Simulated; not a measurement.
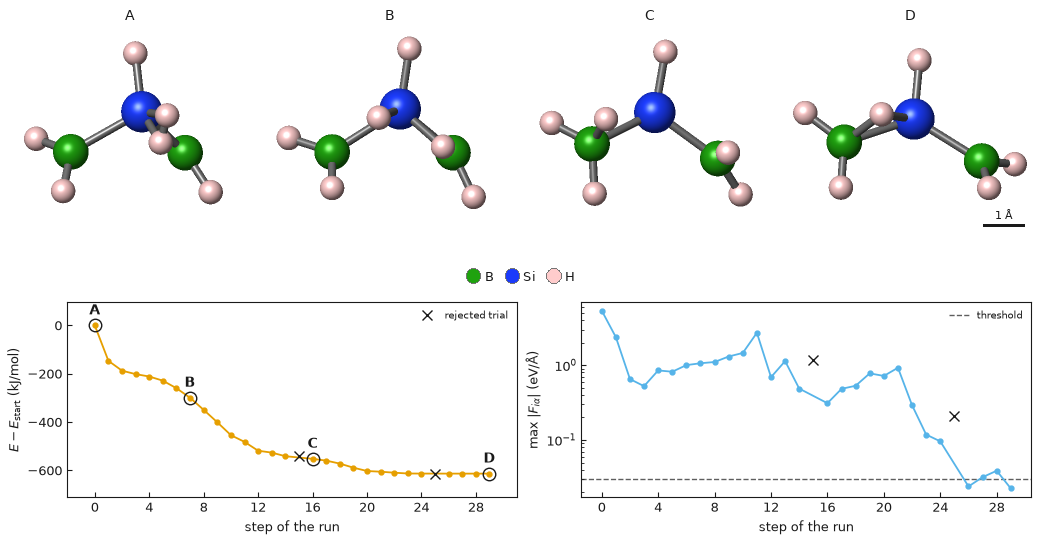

Frames of a relaxation of B2SiH6, marked on the history of the run. Style: ball-and-stick. Shown at a tilt.

Computed with an electronic-structure code, RKS PBE-D4/def2-SVP.

The input:
```yaml
crystal:
  periodic: [false, false, false]
  atoms:
    - {symbol: B, position_ang: [-1.014198, 0.491547, -1.145704]}
    - {symbol: Si, position_ang: [0.682083, 0.496416, -0.070548]}
    - {symbol: B, position_ang: [0.315396, -0.999571, 1.218252]}
    - {symbol: H, position_ang: [-1.125851, -0.202955, -2.111900]}
    - {symbol: H, position_ang: [1.400860, -0.346326, -0.959112]}
    - {symbol: H, position_ang: [0.882120, 1.793907, 0.635335]}
    - {symbol: H, position_ang: [1.872080, 0.209008, -0.920959]}
    - {symbol: H, position_ang: [0.590175, -2.129133, 0.940868]}
    - {symbol: H, position_ang: [-0.240704, -0.793432, 2.255832]}
basis:
  gaussian: {orbitals: def2-SVP}
hamiltonian: {xc: pbe, dispersion: d4}
relax: {f_tol: 0.03, max_steps: 250}
```

Command:
```bash
dft run in.yaml --threads 2 --pin off --events-out ev --progress --plain --max-ram 4352MiB
```

> Describe the path.

After 27 accepted moves (29 points after the start) the energy has fallen by 613.1 kJ/mol. Largest force component: 5.4 eV/Å at the start, 0.022 eV/Å at the end. The line search rejected the trial steps at points 15, 25 of the run, counted from 0. The largest moves after the best rigid fit, 1.68 Å, are those of H5 and H7. Largest moves by element: H 1.68 Å, B 1.17 Å, Si 0.61 Å. Among the contacts that change: H5–H7 0.729 → 3.213 Å, B3–H7 2.909 → 1.398 Å, Si2–H5 1.420 → 2.807 Å, B1–H5 2.563 → 1.214 Å. New bonds form, among them: B1–H5 (2.56 → 1.21 Å). Bonds break, among them: H5–H7 (0.73 → 3.21 Å), Si2–H5 (1.42 → 2.81 Å). Bond angles that change, for instance: B3–Si2–H7 111.6° → 44.8°, B1–Si2–B3 100.8° → 123.0°, H6–Si2–H7 109.3° → 102.7°. From step 0 to 7: H7 moves most (1.19 Å), energy −299.2 kJ/mol. From step 7 to 16: H7 moves most (0.80 Å), energy −252.6 kJ/mol. From step 16 to 29: H4 moves most (0.90 Å), energy −61.2 kJ/mol.

| step | E − E(0), kJ/mol | largest force component, eV/Å | note |
| --- | --- | --- | --- |
| 0 | 0.00 | 5.3663 |  |
| 1 | -146.36 | 2.3736 |  |
| 2 | -187.12 | 0.6527 |  |
| 3 | -201.35 | 0.5245 |  |
| 4 | -211.25 | 0.8514 |  |
| 5 | -228.47 | 0.8182 |  |
| 6 | -259.65 | 1.0030 |  |
| 7 | -299.21 | 1.0618 |  |
| 8 | -349.27 | 1.1037 |  |
| 9 | -400.53 | 1.3074 |  |
| 10 | -453.90 | 1.4581 |  |
| 11 | -481.69 | 2.7124 |  |
| 12 | -518.30 | 0.6916 |  |
| 13 | -526.11 | 1.1349 |  |
| 14 | -541.00 | 0.4868 |  |
| 15 | -540.28 | 1.1703 | rejected |
| 16 | -551.86 | 0.3103 |  |
| 17 | -559.18 | 0.4830 |  |
| 18 | -571.60 | 0.5310 |  |
| 19 | -588.41 | 0.7782 |  |
| 20 | -602.26 | 0.7184 |  |
| 21 | -605.09 | 0.9242 |  |
| 22 | -609.22 | 0.2917 |  |
| 23 | -612.53 | 0.1181 |  |
| 24 | -612.84 | 0.0958 |  |
| 25 | -612.69 | 0.2111 | rejected |
| 26 | -612.99 | 0.0239 |  |
| 27 | -613.04 | 0.0318 |  |
| 28 | -613.04 | 0.0388 |  |
| 29 | -613.05 | 0.0225 |  |

Run time: the run behind this (9 atoms in its input) took 30 s of wall time on 2 threads of Arm Neoverse V2. The host was shared, so the time is rough. The program was a development build.
